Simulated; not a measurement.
# Y2N monolayer: from the cell to its phonons, part 2 of 2

Wanted: vibrations and spectra of Y2N monolayer; the cell is already relaxed. After the zone centre comes a 6×6×1 q mesh on a 18×18×1 k mesh.

DFT LDA, scalar-relativistic, plane waves, PAW.

So far. Step 2 (Zone-centre response): Before it was imposed, the acoustic sum rule was missed by 6.4e-5 eV/Å². Small misses are needed for a sound result but don't prove that mesh and cutoff are converged. The lowest optical mode is real, 138 cm⁻¹.

**3. Response at finite wavevector (continued)**

The phonon density of states has structure finer than the step of the table below, so its rows give means over 25 cm⁻¹, whole bins alone (the curve runs from 2.5 to 448 cm⁻¹). Peaks (cm⁻¹: height): 142.5: 0.0998, 187.5: 0.0621, 202.5: 0.0763, 392.5: 0.0575, 432.5: 0.139.

Tetrahedra on a 24×24×1 mesh, mean over bins of 5 cm-1. Interpolated from a 6×6×1 q mesh. The phonon density of states by wavenumber; means over each step:

```csv
wavenumber (cm⁻¹),phonon density of states (1/cm⁻¹/cell)
25,0.00493
50,0.00727
75,0.0105
100,0.0177
125,0.0501
150,0.0651
175,0.0365
200,0.0392
225,0.00757
250,0
275,0
300,0
325,0.00320
350,0.00580
375,0.0146
400,0.0164
425,0.0534
```

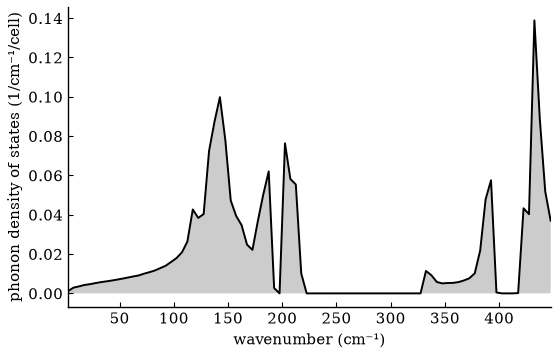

Phonon density of states, plotted against wavenumber.

The partial phonon density of states has structure finer than the step of the table below, so its rows give means over 25 cm⁻¹, whole bins alone (the curve runs from -10 to 471 cm⁻¹). Peaks (cm⁻¹: height): N 389.5: 0.0431, 434.9: 0.101; Y 141.3: 0.0938, 183.7: 0.0500, 207.9: 0.0714.

Phonopy on the run's constants, 19x19x1 mesh, Gaussian sigma 3.4 cm-1. Interpolated from a 6×6×1 q mesh. Table of partial phonon density of states by wavenumber; means over each step; values in 1/cm⁻¹/cell:

```csv
wavenumber (cm⁻¹),N,Y
25,3.5e-4,0.00468
50,4.7e-4,0.00691
75,5.3e-4,0.00959
100,6.8e-4,0.0174
125,7.7e-4,0.0491
150,9.8e-4,0.0636
175,5.5e-4,0.0350
200,2.0e-4,0.0401
225,1.1e-5,0.00764
250,0,0
275,0,0
300,0,0
325,0.00292,2.4e-4
350,0.00563,4.6e-4
375,0.0142,7.8e-4
400,0.0153,5.4e-4
425,0.0501,0.00189
450,0.0273,7.1e-4
```

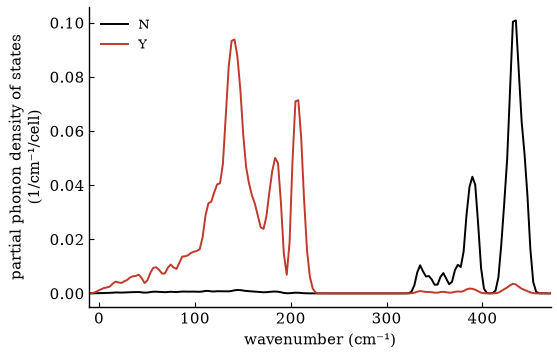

Partial phonon density of states, plotted against wavenumber.

Harmonic thermodynamic functions per atom, from the density of states. Interpolated from a 6×6×1 q mesh. Thermodynamic functions, by row:

```csv
T (K),F_vib (meV/atom),S (J/mol-atom/K),C_V (J/mol-atom/K)
0,43.89,0,0
100,40.65,8.492,12.3
200,25.89,19.51,19.21
300,1.13,27.9,21.93
400,-31.28,34.39,23.13
500,-69.73,39.62,23.74
600,-113.1,43.98,24.09
700,-160.7,47.72,24.3
800,-211.9,50.97,24.45
900,-266.2,53.85,24.55
1000,-323.4,56.45,24.62
```

Symmetry leaves 7 wavevectors to solve. The lowest mode among them, the acoustic zeros apart, lies at q = (0, 0.167, 0) and is real, 35.8 cm⁻¹.

**4. Another isotope**

An isotope changes the mass and not the force constants, so no new electronic calculation is needed; the shifts show which modes move this element.

The same force constants with the mass of N changed from 14.007 to 15.000 u (phonopy, no LO-TO term). Both lists are sorted by frequency; levels can cross, so a row need not hold one and the same mode. Modes under 3 cm⁻¹ are left out. Isotope shifts, by row:

```csv
q,rank,natural mass (cm⁻¹),changed mass (cm⁻¹)
0 0 0,4,137.5,137.5
0 0 0,5,137.5,137.5
0 0 0,6,202.5,202.5
0 0 0,7,336.7,326.2
0 0 0,8,429.2,415.8
0 0 0,9,429.2,415.8
0 0.1667 0,1,35.82,35.73
0 0.1667 0,2,64.79,64.66
0 0.1667 0,3,102.2,102
0 0.1667 0,4,141.1,141
0 0.1667 0,5,153.1,153
0 0.1667 0,6,204.1,204
0 0.1667 0,7,338.5,328
0 0.1667 0,8,424,410.5
0 0.1667 0,9,430.3,416.6
0 0.3333 0,1,99.82,99.67
0 0.3333 0,2,111.4,111.3
0 0.3333 0,3,146.9,146.9
0 0.3333 0,4,148.3,148.2
0 0.3333 0,5,187.7,187.6
0 0.3333 0,6,207.1,207
0 0.3333 0,7,379.4,367.4
0 0.3333 0,8,431.4,417.4
0 0.3333 0,9,432.9,418.7
0 -0.5 0,1,117.5,117.5
0 -0.5 0,2,134,133.8
0 -0.5 0,3,136.1,136.1
0 -0.5 0,4,145.7,145.6
0 -0.5 0,5,177.2,177.1
0 -0.5 0,6,211.4,211.4
0 -0.5 0,7,384.8,372.4
0 -0.5 0,8,431.2,416.9
0 -0.5 0,9,443.2,428.7
```

A mode of this element alone would shift by -3.37 %. The highest zone-centre frequency without the field goes from 429.2 to 415.8 cm⁻¹ (-3.1 %). The product of the frequency ratios over all optical modes at Γ is 0.909; the product rule, (m/m′)^(3k/2) (M′/M)^(3/2) with k = 1 such atoms and M the mass of the cell, gives 0.909.

**5. Summary of results**

```
space group (within 0.01 Å)                             : P-3m1
area per atom                                           : 3.27 Å²
electronic character                                    : no gap on this mesh
highest optical mode at the zone centre (no LO-TO term) : 429 cm⁻¹
lowest optical zone-centre mode                         : 138 cm⁻¹
lowest mode on the q mesh (acoustic modes at Γ apart)   : 35.8 cm⁻¹
highest frequency on the path or at a solved wavevector : 448 cm⁻¹
zero-point energy per atom                              : 43.9 meV
heat capacity at 300 K                                  : 21.9 J/(mol atoms K)
vibrational entropy at 300 K                            : 27.9 J/(mol atoms K)
imaginary modes on the 6×6×1 q mesh                     : none
```

The structure is a minimum as far as tested: no mode is imaginary at the 7 irreducible wavevectors of the 6×6×1 mesh, and the softest away from the acoustic zeros lies at 36 cm⁻¹. The optical modes at Γ span 138 to 429 cm⁻¹. The highest mode in this list at Γ, 429.2 cm⁻¹, is mostly motion of N (93 % of the kinetic energy). On the path and the mesh, the widest gap between branches runs from 220 to 333 cm⁻¹. With no gap, or one that is small against the smearing, the frequencies hang on the k mesh and the smearing, most of all near Kohn anomalies. The phonon runs are without spin polarisation, although the cell has an odd electron count. In a sheet or slab the interpolated bending branch near Γ is rough, since the rotational sum rule isn't imposed. A phonon run warned that its eigensolver left some bands unconverged in a pass. The starting cell was built on a prototype and not taken from a measurement. These are harmonic frequencies at zero temperature: anharmonic shifts, linewidths and thermal expansion are left out.

Measured cost: 12 min on 8 threads of Arm Neoverse V2, shared host (DFPT phonons, LDA, Y2N, 3 atoms, k-mesh 18×18×1, cutoff 420 eV, q-mesh 6×6×1).

[Logs are printed without paths, hosts, clocks, repeated set-up lines and the standing remarks that a program may print on its own settings, such as how far it seeks lower states.]

[Hosts, paths, dates, database ids (printed as entryN), source tags and the programs' standing remarks are cut or masked in the printed files.]
